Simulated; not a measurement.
# Phonon-limited resistivity of SrNiAg in the AlB2 type

The plan: relax SrNiAg in the AlB2 type, check its phonons, and, if the lattice is stable, compute its Eliashberg function and ρ(T).

Main program and level: unnamed code; DFT PBEsol, scalar-relativistic, plane waves, PAW; PAW set soft_1.

The structure was built from a prototype and need not be the compound's stable phase.

## (1) The starting structure

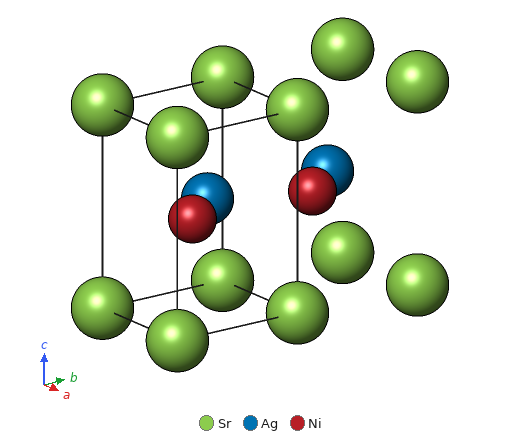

The cell as given, slightly off an axis (strontium green, silver blue, nickel red). 1×2×1 cells are drawn. Some periodic images of atoms are drawn too.

## (2) Relaxing cell and atoms

The structure is brought to rest under this functional.

The input, input.yaml:

```yaml
crystal:
  lattice:
    - [4.52403, 0.0, 0.0]
    - [-2.26202, 3.91793, 0.0]
    - [0.0, 0.0, 4.75023]
  atoms:
    - { symbol: Sr, position: [0.0, 0.0, 0.0] }
    - { symbol: Ag, position: [0.33333333, 0.66666667, 0.5] }
    - { symbol: Ni, position: [0.66666667, 0.33333333, 0.5] }
kpoints:
  mp_grid: { grid: [9, 9, 6] }
hamiltonian:
  xc: pbesol
  pseudopotentials: { kind: paw, paw: { folder: soft_1 }, xc_functional: pbe }
scf:
  occupations: { method: gaussian, width: 0.1 }
output:
  forces: true
  stress: true
  eigenvalues: true
relax:
  adjacent_minimum: "off"
  f_tol: 0.005
  max_steps: 80
  cell: { stress_tol: 0.05 }
```

Started as:

```console
> dft run input.yaml --threads 4 --pin off --max-ram 12288MiB --backend cpu --events-out ev --progress --plain --runs-dir out
```

Numbers of over 12 decimals in the logs are rounded to 6 here.

What it wrote:

```text
Engine: dft, x86_64-unknown-linux-gnu
Pseudopotentials: kind: paw
Pseudopotential: Sr, paw, valence charge 10, recommended cutoff 420 eV (normal), soft_1/Sr.paw
Pseudopotential: Ag, paw, valence charge 19, recommended cutoff 420 eV (normal), soft_1/Ag.paw
Pseudopotential: Ni, paw, valence charge 18, recommended cutoff 420 eV (normal), soft_1/Ni.paw
Functional definition: PBEsol
  exchange = pbesol_x
  correlation = pbesol_c
Crystal: 3 atoms, lattice volume = 84.197 Å³
Basis set: ecut = 420 eV, 1629 PW (Γ), exchange–correlation on 64×64×64 points (8 copies of the dense FFT grid, shifted against one another)
Bands: 29, of which v1, the nominal top of the filled ones, is band 24 counted from 1 (23 counted from 0)
Symmetry: 12 space group operations
Space group: P-6m2 (ITA 187), of the structure as read, at distance tolerance 4.4e-5 Å
k-points: 48 of 486 (time reversal used)
Non-local potential: Sr, projectors of the file, l = 0: 3, l = 1: 2, l = 2: 2
Non-local potential: Ag, projectors of the file, l = 0: 3, l = 1: 2, l = 2: 2, l = 3: 1
Non-local potential: Ni, projectors of the file, l = 0: 3, l = 1: 2, l = 2: 3, l = 3: 1
PAW form: soft (Blöchl's): semilocal exchange-correlation on the pseudo side does not see the compensation charge
PAW frozen core: Sr, regenerated for the run's functional, and the local potential with it (the file was generated under x = pbe(κ = 0.804, μ = 0.219515), c = pbe(β = 0.066725))
PAW frozen core: Ag, regenerated for the run's functional, and the local potential with it (the file was generated under x = pbe(κ = 0.804, μ = 0.219515), c = pbe(β = 0.066725))
PAW frozen core: Ni, regenerated for the run's functional, and the local potential with it (the file was generated under x = pbe(κ = 0.804, μ = 0.219515), c = pbe(β = 0.066725))
PAW one-centre angular grid: Sr, 110 points (default); XC on 64 Gauss nodes
PAW one-centre angular grid: Ag, 590 points (default); XC on 64 Gauss nodes
PAW one-centre angular grid: Ni, 590 points (default); XC on 64 Gauss nodes
Initial density: superposition of atomic densities (chi_scale 0.1, normalization cell, long waves kept (reshape's long-wave potential 0.00 eV rms))
Initial wavefunctions: pseudopotential atomic-orbital guess
Functional: x = pbesol(κ = 0.804, μ = 0.123457), c = pbesol(β = 0.046)
SCF iter   1: F=—  HF=-16822.738876 eV  |F-HF|=—  |Δ(HF+E_count)|=         —  Δρ=1.62e-1  dr2=2.92e1  ethr=3.10e-3  ⟨swp⟩=7.3  Hψ=7145  notcnv=0
preconditioner: auto → Kerker (q_TF=auto, 2.476 Å⁻¹)  [metal: Δε(μ)=0.061 eV  Ē_g=7.914 eV  σ=0.100 eV  W_gap=0.33  n_scr=20 (ndim 8)  ℏωp=21.8 eV  f_vac=0.000  D(μ)=1.56/eV (n_scr^D=8)]
SCF iter   2: F=—  HF=-16820.147631 eV  |F-HF|=—  |Δ(HF+E_count)|=    2.59e0  Δρ=6.01e-2  dr2=5.33e0  ethr=3.10e-3  ⟨swp⟩=2.9  Hψ=3062  notcnv=0  defer=49
SCF iter   3: F=—  HF=-16819.247705 eV  |F-HF|=—  |Δ(HF+E_count)|=   9.00e-1  Δρ=2.16e-2  dr2=8.64e-1  ethr=3.10e-3  ⟨swp⟩=2.5  Hψ=2214  notcnv=0  defer=48
SCF iter   4: F=—  HF=-16819.053869 eV  |F-HF|=—  |Δ(HF+E_count)|=   1.94e-1  Δρ=1.10e-2  dr2=1.87e-1  ethr=1.84e-3  ⟨swp⟩=2.4  Hψ=2006  notcnv=0  defer=48
SCF iter   5: F=—  HF=-16819.011797 eV  |F-HF|=—  |Δ(HF+E_count)|=   4.21e-2  Δρ=4.28e-3  dr2=1.46e-2  ethr=3.98e-4  ⟨swp⟩=2.4  Hψ=2133  notcnv=0  defer=48
SCF iter   6: F=—  HF=-16819.009639 eV  |F-HF|=—  |Δ(HF+E_count)|=   2.16e-3  Δρ=1.99e-3  dr2=3.46e-3  ethr=3.10e-5  ⟨swp⟩=2.0  Hψ=2330  notcnv=0  defer=47
SCF iter   7: F=—  HF=-16819.009578 eV  |F-HF|=—  |Δ(HF+E_count)|=   6.08e-5  Δρ=1.46e-3  dr2=2.39e-3  ethr=7.36e-6  ⟨swp⟩=2.1  Hψ=1759  notcnv=0  defer=47
SCF iter   8: F=—  HF=-16819.009037 eV  |F-HF|=—  |Δ(HF+E_count)|=   5.41e-4  Δρ=5.31e-4  dr2=3.02e-4  ethr=5.09e-6  ⟨swp⟩=2.3  Hψ=1688  notcnv=0  defer=47
SCF iter   9: F=—  HF=-16819.009003 eV  |F-HF|=—  |Δ(HF+E_count)|=   3.35e-5  Δρ=1.10e-4  dr2=1.04e-5  ethr=6.43e-7  ⟨swp⟩=2.0  Hψ=1717  notcnv=0  defer=47
SCF iter  10: F=—  HF=-16819.008970 eV  |F-HF|=—  |Δ(HF+E_count)|=   3.30e-5  Δρ=3.80e-5  dr2=1.78e-6  ethr=2.21e-8  ⟨swp⟩=2.5  Hψ=2353  notcnv=0  defer=47
SCF iter  11: F=—  HF=-16819.008970 eV  |F-HF|=—  |Δ(HF+E_count)|=   2.97e-8  Δρ=1.65e-5  dr2=2.42e-7  ethr=3.78e-9  ⟨swp⟩=2.0  Hψ=1704  notcnv=0  defer=47
SCF iter  12: F=-16819.008970 eV  HF=-16819.008970 eV  |F-HF|=5.52e-8  |Δ(HF+E_count)|=   7.20e-9  Δρ=8.02e-6  dr2=7.47e-8  ethr=2.13e-10  ⟨swp⟩=12.1  Hψ=6908  notcnv=0
SCF 1 converged in 12 iterations: F = -16819.008970 eV  dr2 = 7.47e-8
  greatest PAW one-centre occupation: 1.001 electrons in one spin orbital (limit 2), on the Ag atom at site 1 (counted from 0), in its partial waves of l = 0
relax step   1: F+E_penalty+E_count = -16819.00897014 eV  Δ(F+E_penalty+E_count) = +0.000e0 eV  max|allowed force component| = 4.009e-17 eV/Å  Δτ_max = 0.0000 Å  P = -7.429 GPa  Ω = 84.197 Å³  (12 SCF iters, dr2 threshold 1.00e-7 eV, accepted)
Crystal: 3 atoms, lattice volume = 74.292 Å³
Basis set: ecut = 420 eV, 1485 PW (Γ), exchange–correlation on 64×64×64 points (8 copies of the dense FFT grid, shifted against one another)
Initial density: handed on by an earlier stage of this run
Initial wavefunctions: those handed on with the density
iter 1 solved again at ethr=6.17e-4 eV; its pass at ethr=3.10e-3 eV (dr2=2.90e-1 eV) is discarded
SCF iter   1: F=—  HF=-16819.444420 eV  |F-HF|=—  |Δ(HF+E_count)|=         —  Δρ=1.51e-2  dr2=2.95e-1  ethr=6.17e-4  ⟨swp⟩=1.0  Hψ=7441  notcnv=0
preconditioner: auto → Resta (q_TF=auto, 2.528 Å⁻¹)  ε∞=8.2  [insulator: Δε(μ)=0.117 eV  Ē_g=8.647 eV  σ=0.100 eV  W_gap=0.59  n_scr=20 (ndim 8)  ℏωp=23.2 eV  f_vac=0.000  D(μ)=1.25/eV (n_scr^D=8)  ε∞_Penn≈8.2]
SCF iter   2: F=—  HF=-16819.388448 eV  |F-HF|=—  |Δ(HF+E_count)|=   5.60e-2  Δρ=5.40e-3  dr2=4.97e-2  ethr=6.17e-4  ⟨swp⟩=2.0  Hψ=2151  notcnv=0
preconditioner: auto → Kerker (q_TF=auto, 2.528 Å⁻¹)  [metal: Δε(μ)=0.075 eV  Ē_g=8.742 eV  σ=0.100 eV  W_gap=0.39  n_scr=20 (ndim 8)  ℏωp=23.2 eV  f_vac=0.000  D(μ)=1.33/eV (n_scr^D=8)]
SCF iter   3: F=—  HF=-16819.375903 eV  |F-HF|=—  |Δ(HF+E_count)|=   1.25e-2  Δρ=2.01e-3  dr2=7.40e-3  ethr=1.06e-4  ⟨swp⟩=1.0  Hψ=1777  notcnv=0  defer=1
SCF iter   4: F=—  HF=-16819.373632 eV  |F-HF|=—  |Δ(HF+E_count)|=   2.27e-3  Δρ=6.26e-4  dr2=4.21e-4  ethr=1.57e-5  ⟨swp⟩=2.0  Hψ=1802  notcnv=0  defer=3
SCF iter   5: F=—  HF=-16819.373534 eV  |F-HF|=—  |Δ(HF+E_count)|=   9.81e-5  Δρ=1.92e-4  dr2=3.47e-5  ethr=8.95e-7  ⟨swp⟩=2.0  Hψ=1859  notcnv=0  defer=3
SCF iter   6: F=—  HF=-16819.373529 eV  |F-HF|=—  |Δ(HF+E_count)|=   4.89e-6  Δρ=5.43e-5  dr2=2.15e-6  ethr=7.38e-8  ⟨swp⟩=2.2  Hψ=2110  notcnv=0  defer=3
[...]
SCF iter   4: F=—  HF=-16819.456970 eV  |F-HF|=—  |Δ(HF+E_count)|=   1.54e-3  Δρ=7.88e-4  dr2=4.55e-4  ethr=1.08e-5  ⟨swp⟩=2.2  Hψ=2668  notcnv=0
SCF iter   5: F=—  HF=-16819.456913 eV  |F-HF|=—  |Δ(HF+E_count)|=   5.77e-5  Δρ=2.52e-4  dr2=6.05e-5  ethr=9.67e-7  ⟨swp⟩=1.6  Hψ=1516  notcnv=0
SCF iter   6: F=—  HF=-16819.456882 eV  |F-HF|=—  |Δ(HF+E_count)|=   3.10e-5  Δρ=8.39e-5  dr2=6.54e-6  ethr=1.29e-7  ⟨swp⟩=2.1  Hψ=2126  notcnv=0
SCF iter   7: F=—  HF=-16819.456881 eV  |F-HF|=—  |Δ(HF+E_count)|=   1.08e-6  Δρ=5.06e-5  dr2=1.43e-6  ethr=1.39e-8  ⟨swp⟩=2.1  Hψ=2176  notcnv=0
SCF iter   8: F=-16819.456881 eV  HF=-16819.456881 eV  |F-HF|=4.75e-8  |Δ(HF+E_count)|=   3.22e-8  Δρ=8.08e-6  dr2=7.05e-8  ethr=6.38e-10  ⟨swp⟩=8.9  Hψ=8508  notcnv=0
SCF 3 converged in 8 iterations: F = -16819.456881 eV  dr2 = 7.05e-8
relax step   3: F+E_penalty+E_count = -16819.45688060 eV  Δ(F+E_penalty+E_count) = -8.335e-2 eV  max|allowed force component| = 4.934e-17 eV/Å  Δτ_max = 0.0000 Å  P = +0.793 GPa  Ω = 67.525 Å³  energy of the carried Pulay correction = +2.985e-3 eV  (8 SCF iters, dr2 threshold 3.00e-7 eV, accepted)
[...]
relax step   4: F+E_penalty+E_count = -16819.46325454 eV  Δ(F+E_penalty+E_count) = -6.374e-3 eV  max|allowed force component| = 1.943e-16 eV/Å  Δτ_max = 0.0000 Å  P = +0.032 GPa  Ω = 68.046 Å³  energy of the carried Pulay correction = +2.852e-3 eV  (6 SCF iters, dr2 threshold 3.00e-7 eV, accepted)
[...]
relax step   5: F+E_penalty+E_count = -16819.46435955 eV  Δ(F+E_penalty+E_count) = -1.105e-3 eV  max|allowed force component| = 8.943e-17 eV/Å  Δτ_max = 0.0000 Å  P = +0.011 GPa  Ω = 67.846 Å³  energy of the carried Pulay correction = +2.872e-3 eV  (6 SCF iters, dr2 threshold 2.51e-7 eV, accepted)
[...]
relax step   6: F+E_penalty+E_count = -16819.46155061 eV  Δ(F+E_penalty+E_count) = +2.809e-3 eV  max|allowed force component| = 8.943e-17 eV/Å  Δτ_max = 0.0000 Å  P = +0.004 GPa  Ω = 67.846 Å³  stress off target by 5.70e-2 GPa  SCF on the basis re-selected at this cell (its energy is not comparable with the rows above)  (9 SCF iters)
[...]
relax step   7: F+E_penalty+E_count = -16819.46158731 eV  Δ(F+E_penalty+E_count) = -3.670e-5 eV  max|allowed force component| = 7.710e-17 eV/Å  Δτ_max = 0.0000 Å  P = +0.001 GPa  Ω = 67.803 Å³  energy of the carried Pulay correction = +1.664e-6 eV  (6 SCF iters, dr2 threshold 8.13e-9 eV, accepted)
iter 1 solved again at ethr=1.83e-5 eV; its pass at ethr=3.10e-3 eV (dr2=8.61e-3 eV) is discarded
SCF iter   1: F=—  HF=-16819.461557 eV  |F-HF|=—  |Δ(HF+E_count)|=         —  Δρ=2.44e-5  dr2=6.17e-7  ethr=1.83e-5  ⟨swp⟩=2.4  Hψ=9303  notcnv=0
eigensolver tolerance schedule: the retry pair's looser diagonalisation over-reported the residual by 13970.68 of it (diagonalisation noise at an unbounded share of the residual, at the tolerance the schedule requests for it); recorded, not acted on — ethr = c·dr2/N_el stays at c = 1.0e-1
preconditioner: auto → Kerker (q_TF=auto, 2.567 Å⁻¹)  [metal: Δε(μ)=0.009 eV  Ē_g=9.078 eV  σ=0.100 eV  W_gap=0.05  n_scr=20 (ndim 8)  ℏωp=24.3 eV  f_vac=0.000  D(μ)=1.93/eV (n_scr^D=20)]
SCF iter   2: F=—  HF=-16819.461584 eV  |F-HF|=—  |Δ(HF+E_count)|=   2.73e-5  Δρ=1.11e-5  dr2=6.91e-8  ethr=1.31e-9  ⟨swp⟩=4.0  Hψ=4095  notcnv=0
SCF iter   3: F=—  HF=-16819.461584 eV  |F-HF|=—  |Δ(HF+E_count)|=   1.28e-8  Δρ=7.17e-6  dr2=3.43e-8  ethr=1.47e-10  ⟨swp⟩=1.1  Hψ=1455  notcnv=0
SCF iter   4: F=—  HF=-16819.461584 eV  |F-HF|=—  |Δ(HF+E_count)|=   8.85e-9  Δρ=3.84e-6  dr2=1.36e-8  ethr=7.31e-11  ⟨swp⟩=1.0  Hψ=1392  notcnv=0
SCF iter   5: F=—  HF=-16819.461584 eV  |F-HF|=—  |Δ(HF+E_count)|=   2.07e-9  Δρ=2.82e-6  dr2=8.37e-9  ethr=2.90e-11  ⟨swp⟩=1.0  Hψ=1392  notcnv=0
SCF iter   6: F=—  HF=-16819.461584 eV  |F-HF|=—  |Δ(HF+E_count)|=   1.45e-9  Δρ=2.17e-6  dr2=4.76e-9  ethr=1.78e-11  ⟨swp⟩=1.0  Hψ=1394  notcnv=0
SCF iter   7: F=—  HF=-16819.461584 eV  |F-HF|=—  |Δ(HF+E_count)|=   1.82e-9  Δρ=6.47e-7  dr2=4.17e-10  ethr=1.01e-11  ⟨swp⟩=2.0  Hψ=1922  notcnv=0
SCF iter   8: F=—  HF=-16819.461584 eV  |F-HF|=—  |Δ(HF+E_count)|=  6.18e-11  Δρ=7.31e-7  dr2=5.46e-10  ethr=1.00e-12  ⟨swp⟩=1.2  Hψ=1404  notcnv=0
SCF iter   9: F=—  HF=-16819.461584 eV  |F-HF|=—  |Δ(HF+E_count)|=  1.82e-10  Δρ=3.36e-7  dr2=1.20e-10  ethr=1.00e-12  ⟨swp⟩=2.2  Hψ=1935  notcnv=0
SCF iter  10: F=-16819.461584 eV  HF=-16819.461584 eV  |F-HF|=7.28e-12  |Δ(HF+E_count)|=  4.37e-11  Δρ=1.15e-8  dr2=1.70e-13  ethr=1.00e-12  ⟨swp⟩=6.1  Hψ=7384  notcnv=0
SCF 8 converged in 10 iterations: F = -16819.461584 eV  dr2 = 1.70e-13
relax step   8: F+E_penalty+E_count = -16819.46158381 eV  Δ(F+E_penalty+E_count) = +3.507e-6 eV  max|allowed force component| = 5.243e-17 eV/Å  Δτ_max = 0.0000 Å  P = +0.001 GPa  Ω = 67.803 Å³  stress off target by 1.54e-3 GPa  SCF on the basis re-selected at this cell (its energy is not comparable with the rows above)  (10 SCF iters)
basis re-selected at this cell: Δ(F+E_penalty+E_count) = +3.507e-6 eV, ΔP = -0.000 GPa vs the last step (what re-selecting the basis moved, of the pressure what is left beyond the Pulay correction that the steps carried, after the strain that the cell walked since its last selection, with what the two solves' SCF thresholds leave and, on support functions, any second-order correction that the steps lacked; it is no m [...]
SCF converged after 10 iterations
Free energy (F): -16819.461584 eV
Harris-Foulkes:  -16819.461584 eV  (|F-HF|=7.28e-12)
Internal energy: -16819.451957 eV  (E = F + TS)
E sigma→0 (E₀):  -16819.456770 eV
Entropy (-TS):   -0.009627 eV (-3.209 meV/atom)
Fermi energy:    10.995161 eV
--- Per-component energies (eV) ---
  E_band       = -818.888028
  E_kinetic    = 1043.268452
  E_local      = -7846.489756  (includes V_loc(G=0)·N_el)
  E_nonlocal   = 157.986386
  E_hartree    = 3739.935089
  E_xc         = -442.622913
  E_vxc        = -499.822160  (∫ρ·V_xc dr)
  E_paw        = -8156.929861  (= ΣΔE_a)
  E_vpaw       = -1153.702389  (= ΣTr[D̂ρ^β])
  E_aug_tail   = 0.001243  (compensation charges beyond the density's cutoff)
  E_ewald      = -5315.254975
  E_core_change = 0.654377  (= ΣΔE_core)
  E_smearing   = -0.009627  (= −TS)
  E_closure    = 0.000000  (closes the sum)
  Σ components = -16819.461584   (vs F -16819.461584, Δ=0.00e0)
--- Forces (eV/Å), atoms counted from 1 ---
  atom   1  Sr     0.00000000     0.00000000     0.00000000
  atom   2  Ag    -0.00000000    -0.00000000     0.00000000
  atom   3  Ni     0.00000000     0.00000000    -0.00000000
  max |Σ_I F_I| component: 4.63e-17 eV/Å
--- Stress (GPa, compression-positive) ---
        0.001538      -0.000000      -0.000000
       -0.000000       0.001538       0.000000
       -0.000000       0.000000      -0.000317
  P = ⅓ Tr σ = 0.0009 GPa (0.009 kbar)
--- Band table (eV; the first three rows and the last of 48) ---
  k-point 0: bands = [... 20 lower, 9.8929, 10.1879, 10.1879, 13.3098, 13.3098, 13.5080, 14.2660, 16.6355, ... 1 higher]
  k-point 1: bands = [... 20 lower, 9.9263, 10.1847, 10.1847, 12.2914, 13.6300, 13.6300, 14.8788, 16.1875, ... 1 higher]
  k-point 2: bands = [... 20 lower, 9.7247, 10.1687, 10.1687, 10.7246, 14.4764, 14.4764, 15.6273, 15.6273, ... 1 higher]
  k-point 47: bands = [... 20 lower, 10.2664, 10.3513, 10.3639, 10.6002, 12.0446, 12.2260, 12.2291, 16.5417, ... 1 higher]
--- Relaxed structure (6 steps of the walk, 6 accepted, 2 SCFs on fresh bases) ---
  F+E_penalty+E_count = -16819.46158381 eV   max|allowed force component| = 5.243e-17 eV/Å   (the final SCF, on the basis selected at the relaxed cell)
  cell:  # Å, volume = 67.8034 Å³
    - [4.320439, 2.7568398197511375e-6, 0]
    - [-2.160222, 3.741609, -1.1746132318675323e-17]
    - [0, -1.424142007186824e-17, 4.194351]
  atoms:
    - { symbol: Sr, position: [0, 0, 0] }
    - { symbol: Ag, position: [0.333333, 0.666667, 0.5] }
    - { symbol: Ni, position: [0.666667, 0.333333, 0.5] }
```

It took 23 s on 4 threads of Intel Xeon 6975P-C (Granite Rapids), shared host; peak memory 0.54 GiB; 87 s of CPU time.

This run has no spin polarisation, although Ni can carry a moment.

Relaxation path:

```tsv
step	energy less that of the first step (eV)	largest force component (eV/Å)	pressure (GPa)	volume (Å³)
1	0.0000	0.0000	-7.43	84.20
2	-0.3646	0.0000	-3.75	74.29
3	-0.4479	0.0000	0.79	67.53
4	-0.4543	0.0000	0.03	68.05
5	-0.4554	0.0000	0.01	67.85
6*	-0.4526	0.0000	0.00	67.85
7	-0.4526	0.0000	0.00	67.80
8*	-0.4526	0.0000	0.00	67.80
```

Relaxation steps marked * repeat the geometry before them on a plane-wave basis chosen anew for their cell, so energy and pressure can jump there.

Forces are held to the 12 operations that the run works with; a distortion that breaks them can't arise in this run.

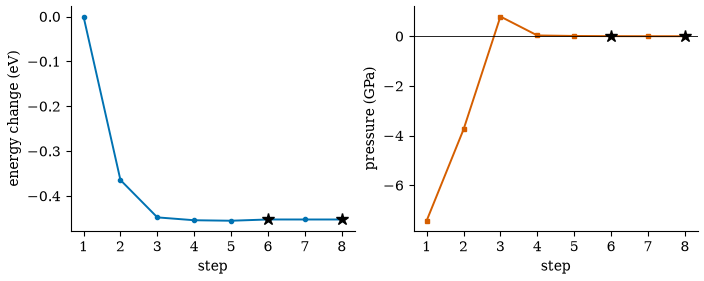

Energy and pressure along the relaxation. Stars mark steps on a basis chosen anew.

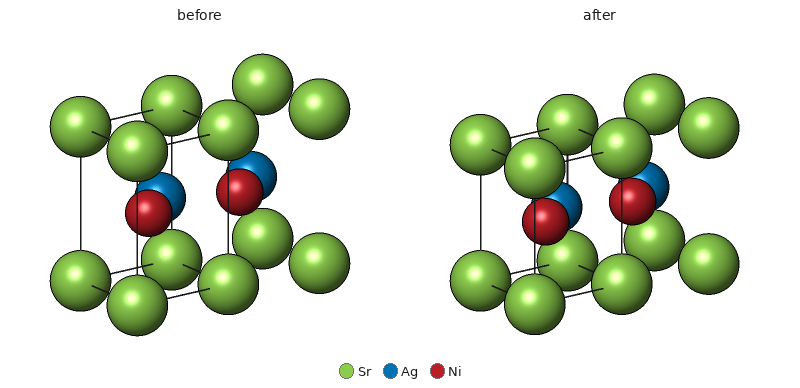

The structure before and after the relaxation, drawn at the same scale.

```tsv
conventional cell, symmetrised	before	after	change
a (Å)	4.524	4.320	-4.5 %
b (Å)	4.524	4.320	-4.5 %
c (Å)	4.750	4.194	-11.7 %
volume (Å³/atom)	28.07	22.60	-19.5 %
```

The relaxed structure:

```cif
data_structure
_symmetry_space_group_name_H-M 'P 1'
_symmetry_Int_Tables_number 1
_cell_length_a 4.3204
_cell_length_b 4.3204
_cell_length_c 4.1944
_cell_angle_alpha 90.000
_cell_angle_beta 90.000
_cell_angle_gamma 120.000
_cell_volume 67.80
loop_
_atom_site_label
_atom_site_type_symbol
_atom_site_fract_x
_atom_site_fract_y
_atom_site_fract_z
_atom_site_occupancy
Sr1 Sr 0.00000 0.00000 0.00000 1
Ag2 Ag 0.33333 0.66667 0.50000 1
Ni3 Ni 0.66667 0.33333 0.50000 1
```

This step gave:

```
pressure          : 9.19e-4 GPa
volume per atom   : 22.60 Å³/atom
metallic on mesh  : yes
gap on the k-mesh : 0 eV
```

The largest force is now zero by symmetry and the largest stress component 0.0015 GPa.

## (3) Relaxation

The cell moved far, so the relaxation is started again from the new cell to confirm it.

input.yaml, the sections that differ from step 2:

```yaml
crystal:
  lattice:
    - [4.3204393658, 2.7568e-06, 0.0]
    - [-2.1602220704, 3.7416088678, 0.0]
    - [0.0, 0.0, 4.1943511971]
  atoms:
    - { symbol: Sr, position: [0.0, 0.0, 0.0] }
    - { symbol: Ag, position: [0.3333333333, 0.6666666667, 0.5] }
    - { symbol: Ni, position: [0.6666666667, 0.3333333333, 0.5] }
kpoints:
  mp_grid: { grid: [9, 9, 8] }
# hamiltonian, scf, output, relax: as in step 2
```

What it wrote:

```text
[the first part of the log is left out]
  E_paw        = -8156.974888  (= ΣΔE_a)
  E_vpaw       = -1153.785618  (= ΣTr[D̂ρ^β])
  E_aug_tail   = 0.001234  (compensation charges beyond the density's cutoff)
  E_ewald      = -5319.618681
  E_core_change = 0.654377  (= ΣΔE_core)
  E_smearing   = -0.008045  (= −TS)
  E_closure    = 0.000000  (closes the sum)
  Σ components = -16819.467683   (vs F -16819.467683, Δ=0.00e0)
[...]
--- Stress (GPa, compression-positive) ---
        0.033755       0.000000      -0.000000
        0.000000       0.033755       0.000000
       -0.000000       0.000000      -0.024480
  P = ⅓ Tr σ = 0.0143 GPa (0.143 kbar)
--- Band table (eV; the first three rows and the last of 60) ---
[...]
--- Relaxed structure (2 steps of the walk, 2 accepted, 1 SCFs on fresh bases) ---
[...]
cell:  # Å, volume = 67.7197 Å³
    - [4.321793, 2.7576872115300365e-6, -1.2354366916957215e-19]
    - [-2.160899, 3.742781, 0]
    - [-1.1993815739756836e-19, 0, 4.186556]
  atoms:
    - { symbol: Sr, position: [0, 0, 0] }
    - { symbol: Ag, position: [0.333333, 0.666667, 0.500000] }
    - { symbol: Ni, position: [0.666667, 0.333333, 0.500000] }
```

Wall time 8.8 s (4 threads); peak memory 0.56 GiB.

The steps of the relaxation:

```tsv
step	energy less that of the first step (eV)	largest force component (eV/Å)	pressure (GPa)	volume (Å³)
1	0.0000	0.0000	-0.03	67.80
2	-0.0001	0.0000	0.01	67.72
3	-0.0001	0.0000	0.01	67.72
```

The log counts 1 steps on a newly chosen plane-wave basis, not all of them marked here; energy and pressure can jump at such steps.

```tsv
conventional cell, symmetrised	before	after	change
a (Å)	4.320	4.322	+0.0 %
b (Å)	4.320	4.322	+0.0 %
c (Å)	4.194	4.187	-0.2 %
volume (Å³/atom)	22.60	22.57	-0.1 %
```

Final coordinates:

```xyz
3
Lattice="4.3218 0.0000 0.0000 -2.1609 3.7428 0.0000 0.0000 0.0000 4.1866" Properties=species:S:1:pos:R:3 pbc="T T T"
Sr    0.0000    0.0000    0.0000
Ag    0.0000    2.4952    2.0933
Ni    2.1609    1.2476    2.0933
```

Numbers from this step:

```yaml
pressure: 0.01434 GPa
volume_per_atom: 22.57 Å³/atom
```

The largest force is now zero by symmetry and the largest stress component 0.034 GPa.

(Continued in part 2 of 3.)

[Logs are printed without paths, hosts, clocks, repeated set-up lines and the standing remarks that a program may print on its own settings, such as how far it seeks lower states.]

[Hosts, paths, dates, database ids (printed as entryN), source tags and the programs' standing remarks are cut or masked in the printed files.]
